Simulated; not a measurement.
# C3H4OSi (SMILES C#C[SiH2]C=O): what the fields show

```xyz
9

C     2.0924    0.0705    1.3186
C     1.2283   -0.2065    0.5238
Si   -0.1238   -0.5614   -0.6417
C    -1.5888    0.6491   -0.2994
O    -2.5856    0.6007   -0.9723
H     2.8606    0.3099    2.0184
H     0.3296   -0.3561   -2.0375
H    -0.6160   -1.9466   -0.4535
H    -1.5081    1.3941    0.5266
```

Geometry: PBE0-D4/def2-TZVP.

The calculation used RKS PBE0-D4/def2-TZVPP.

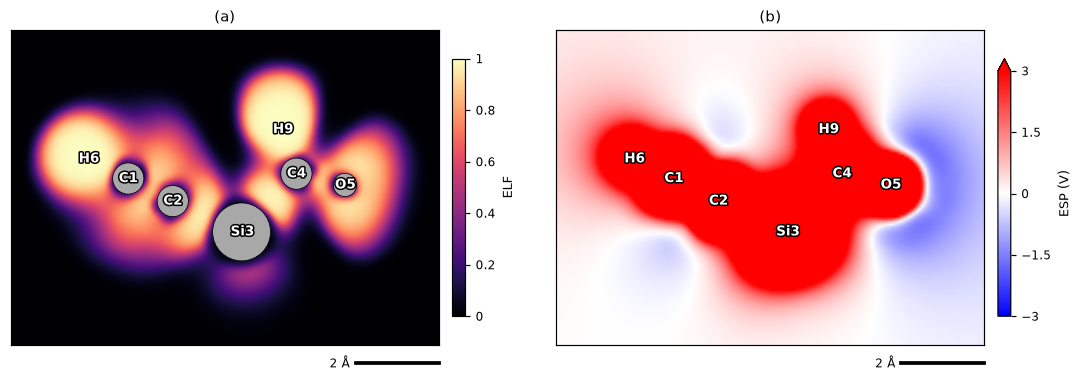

Figure 1. (a) ELF; (b) electrostatic potential on the plane of atoms Si3, C4 and O5. Grey discs cover the atomic cores in the ELF map.

What does the map show?

Answer. The plane passes through C, Si, O and H nuclei.
C–O (1.20 Å): the ELF peaks at about 0.85 between the atoms (a short, multiple covalent bond).
C–C (1.21 Å): the ELF peaks at about 0.85 between the atoms (a multiple bond).
C–Si (1.82 Å): the ELF peaks at about 0.95 between the atoms: localised, covalent bonding.
C–H (1.07 Å): the ELF climbs to about 1 towards the hydrogen, as it does in any bond to H; a covalent bond by its length.
C–Si (1.93 Å): the ELF peaks at about 1 between the atoms: a shared electron pair.
The ELF also peaks beside O5, away from the bonds: lone-pair regions.
In this plane, outside the dense part of the molecule, the potential is most negative (−1.6 V) near O5.

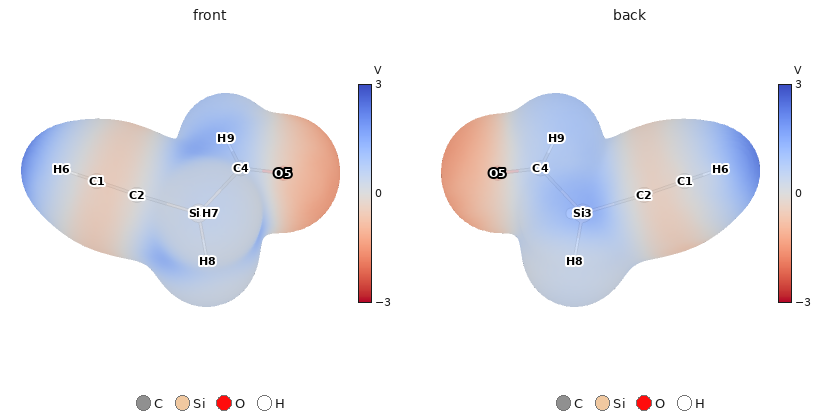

Figure 2. The electrostatic potential painted on the density surface at 0.002 e/bohr³, seen from the front and from behind; the colour scale runs from red (negative) to blue (positive).

Where is the surface potential most negative and most positive?

Answer. The most negative region (about −1.4 V) lies over O5, the most positive (about +2.1 V) over H6. O5 is a likely acceptor of a hydrogen bond.

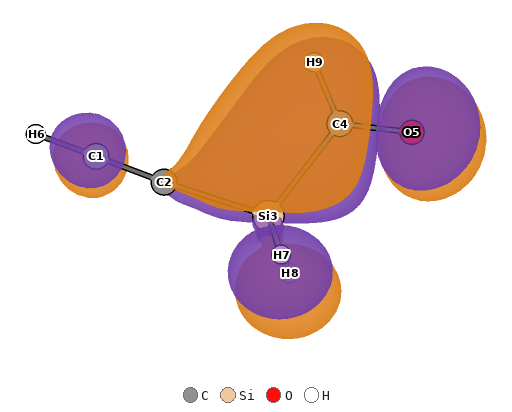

Figure 3. The LUMO at ±0.06 Å⁻³ᐟ² (orange and purple are the two phases), seen across its widest extent.

What is the character of this orbital?

Answer. Its weight (Hirshfeld) is mainly on C4 (about 40 %), O5 (about 30 %) and Si3 (about 15 %); π-antibonding (π*) across C4–O5. Its energy is −1.84 eV.

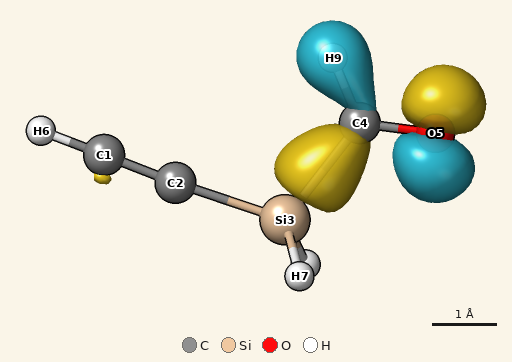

Figure 4. The HOMO at ±0.2 Å⁻³ᐟ² (yellow and cyan are the two phases), seen across its widest extent.

Describe this orbital and give its energy.

Answer. It lies mainly on O5 (about 50 %), C4 (about 20 %), Si3 (about 15 %) and H9 (about 10 %). Its energy is −7.18 eV.

The PBE0-D4/def2-TZVPP single point behind this (9 atoms in its input) took 4.1 s of wall time on 2 threads of Arm Neoverse V1. Launch command: `dft run in.yaml --threads 2 --pin off --events-out ev --progress --plain --max-ram 4352MiB`. The host was shared, so the time is rough. The program was a development build.
